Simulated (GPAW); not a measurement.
# Screening of a field by 2H-WSTe monolayer, part 3 of 3

How does 2H-WSTe monolayer screen a perpendicular field?

GPAW 26.7.0; GPAW, PAW setups; layer in a repeated cell with vacuum, relaxation of atoms and in-plane cell (the session's first sound run).

So far. Step 9 (In a field): The dipole is now -0.0142 e Å, against -0.076 in the run without a field.

## Step 10: Field on (continued)

Level of this step: GPAW, PAW setups; slab in vacuum (GPAW).

The electrostatic potential energy of an electron (without an applied field's), less the Fermi level, planar mean by z:

```
z (Å)  electrostatic potential energy of an electron (without an applied field's), less the Fermi level, planar mean (eV)
    0                                                                                                                4.46
    1                                                                                                                4.61
    2                                                                                                                4.61
    3                                                                                                                4.61
    4                                                                                                                4.61
    5                                                                                                                4.59
    6                                                                                                                4.32
    7                                                                                                               0.127
    8                                                                                                               -23.6
    9                                                                                                               -5.11
   10                                                                                                               -21.0
   11                                                                                                               -10.2
   12                                                                                                               -2.19
   13                                                                                                                4.03
   14                                                                                                                4.29
   15                                                                                                                4.30
   16                                                                                                                4.30
   17                                                                                                                4.30
   18                                                                                                                4.30
   19                                                                                                                4.31
```

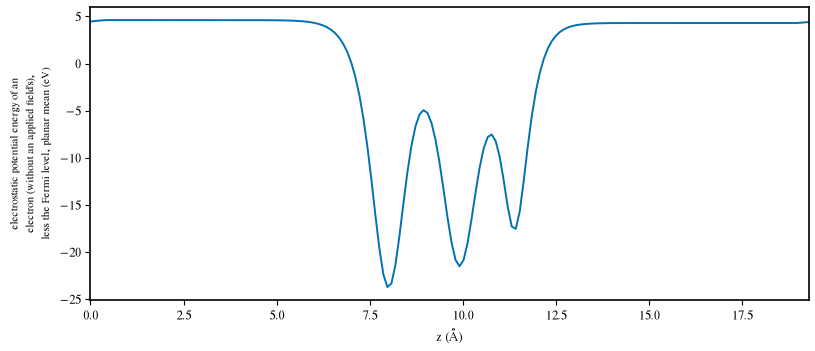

Electrostatic potential energy of an electron (without an applied field's), less the Fermi level, planar mean, plotted against z.

The dipole is now 0.0167 e Å, against -0.076 in the run without a field.

## Step 11: The series

The members are put on one axis.

This step: induced dipole against applied field (GPAW 26.7.0).

Table of dipole along the normal by field:

```
field (V/Å)  dipole along the normal (e·Å)
     -0.200                         -0.138
     -0.100                         -0.107
     -0.050                        -0.0913
      0.000                        -0.0762
      0.050                        -0.0605
      0.100                        -0.0451
      0.200                        -0.0142
      0.300                         0.0167
```

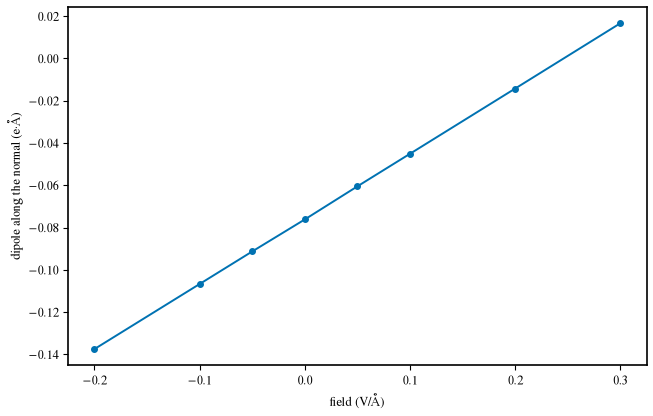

Dipole along the normal against field.

## Step 12: A changed run

One more run, with changed settings.

This step: GPAW, PAW setups; slab in vacuum (GPAW 26.7.0).

Contents of run.py:

```python
import json
import numpy as np
from ase import Atoms
from gpaw import GPAW, PW

slab = Atoms(
    ['Te', 'W', 'S'],
    positions=[
        [0.00000, 1.94113, 8.00000],
        [0.00000, 0.00000, 9.90808],
        [0.00000, 1.94113, 11.39144]],
    cell=[[3.36215, 0.0, 0.0], [-1.68107, 2.91171, 0.0], [0.0, 0.0, 19.3914]],
    pbc=[True, True, False])

slab.calc = GPAW(mode=PW(400), xc='PBE', kpts={'size': (1, 1, 1), 'gamma': True},
                 occupations={'name': 'fermi-dirac', 'width': 0.05}, nbands='160%',
                 convergence={'density': 1e-05}, maxiter=50,
                 poissonsolver={'dipolelayer': 'xy'},
                 symmetry={'tolerance': 1e-3}, txt='slab.txt')
result = {}
energy = slab.get_potential_energy()
fermi = slab.calc.get_fermi_level()
v = slab.calc.get_electrostatic_potential().mean((0, 1)) - fermi
n = slab.calc.get_pseudo_density().mean((0, 1))
L = slab.cell[2, 2]
z = np.arange(len(v)) * L / len(v)
low, high = slab.positions[:, 2].min(), slab.positions[:, 2].max()
below, above = np.interp([low - 5.8, high + 5.8], z, v)
slopes = [np.interp(x, z, np.gradient(v, z)) for x in (low - 5.8, high + 5.8)]
eps = np.array([[slab.calc.get_eigenvalues(k, s) for k in range(len(slab.calc.get_ibz_k_points()))]
                for s in range(slab.calc.get_number_of_spins())]) - fermi
top, bottom = eps[eps < 0].max(), eps[eps > 0].min()
dipole = slab.get_dipole_moment()[2]
print(f'energy {energy:.4f} eV, Fermi level {fermi:.4f} eV, dipole {dipole:.5f} e A')
print(f'potential 5.8 A off the faces, from the Fermi level: lower {below:.4f} eV, upper {above:.4f} eV')
print(f'slope of the potential there: lower {slopes[0]:.5f}, upper {slopes[1]:.5f} eV/A')
print(f'nearest levels on the mesh: {top:.4f} and {bottom:.4f} eV')
print('magnetic moment', round(slab.get_magnetic_moment(), 3))
result.update(energy=energy, fermi=fermi, dipole=dipole, below=below, above=above, slopes=slopes, edges=[top, bottom],
              z=z.tolist(), v=v.tolist(), n=n.tolist(), positions=slab.positions.tolist(),
              forces=slab.get_forces(apply_constraint=False).tolist(), moments=slab.get_magnetic_moments().tolist())
json.dump(result, open('result.json', 'w'))
```

Run with:

```bash
> OMP_NUM_THREADS=1 OPENBLAS_NUM_THREADS=1 python run.py
```

Log:

```text
energy -11.1174 eV, Fermi level 0.6725 eV, dipole -0.14840 e A
potential 5.8 A off the faces, from the Fermi level: lower 3.0716 eV, upper 5.8101 eV
slope of the potential there: lower -0.00021, upper 0.00001 eV/A
nearest levels on the mesh: -1.0214 and 1.0562 eV
magnetic moment 0.0
```

Elapsed: 3.4 s, on 1 thread of AMD EPYC 9R14 (Zen 4), shared host; peak memory 0.16 GiB.

The run finished. A setting was moved off its sound value on purpose, so it serves as a test and not as the result.

The fault put into the input: one k-point (kpts = [1, 1]).

The two runs compared:

```
                     quantity  this run  sound run  difference
dipole along the normal (e·Å)  -0.14840  -0.076186     -0.0722
     upper work function (eV)    5.8101     5.1071       0.703
     lower work function (eV)    3.0716     3.7035      -0.632
 upper ionisation energy (eV)    6.8315     5.7152        1.12
```

The two runs differ clearly in the dipole along the normal: -0.148 e·Å against -0.0762 e·Å.

## Step 13: What came out

```yaml
work_function_upper_and_lower_face_fermi_level_placed_in_the_gap_by_the_smearing: 5.107 and 3.704 eV
ionisation_energy_from_the_upper_face_highest_filled_level_on_the_mesh: 5.72 eV
electron_affinity_from_the_upper_face_lowest_empty_kohn_sham_level_on_the_mesh: 4.47 eV
dipole_along_the_normal: -0.0762 e Å
induced_dipole_per_field: 0.308 e Å per V/Å
out_of_plane_polarisability_per_area_alpha_eps_0_a: 5.70 Å
```

The field induces 0.308 e Å per V/Å, a polarisable thickness α/(ε0 A) of 5.70 Å beside 3.39 Å between the outermost nuclei. A perfect conductor would give the distance between its two image planes; a dielectric of thickness t gives t(1 - 1/ε). The two faces differ by 1.4 eV, the step that the slab's dipole makes (e p/(ε0 A) gives 1.4 eV), so the dipole layer is needed. The levels nearest the Fermi level on the mesh lie 1.25 eV apart, so the slab is gapped there: the smearing puts the Fermi level inside the gap, and from either face the ionisation energy is the work function plus 0.61 eV. Both are Kohn-Sham levels on the mesh, and semilocal gaps are too small, so the affinity tends to come out too large and the ionisation energy too small. The induced dipole is linear in the field over this range. With elements this heavy, spin-orbit coupling can move band edges by tenths of an eV. The relaxation of atoms and cell ran in a fully periodic cell without the dipole layer, so the atoms of this polar layer felt a small spurious field. The layer's cell and atoms come from the relaxation; spin-orbit coupling and temperature are left out.

[Logs are printed without paths, hosts, clocks, repeated set-up lines and the standing remarks that a program may print on its own settings, such as how far it seeks lower states.]

[Hosts, paths, dates, database ids (printed as entryN), source tags and the programs' standing remarks are cut or masked in the printed files.]
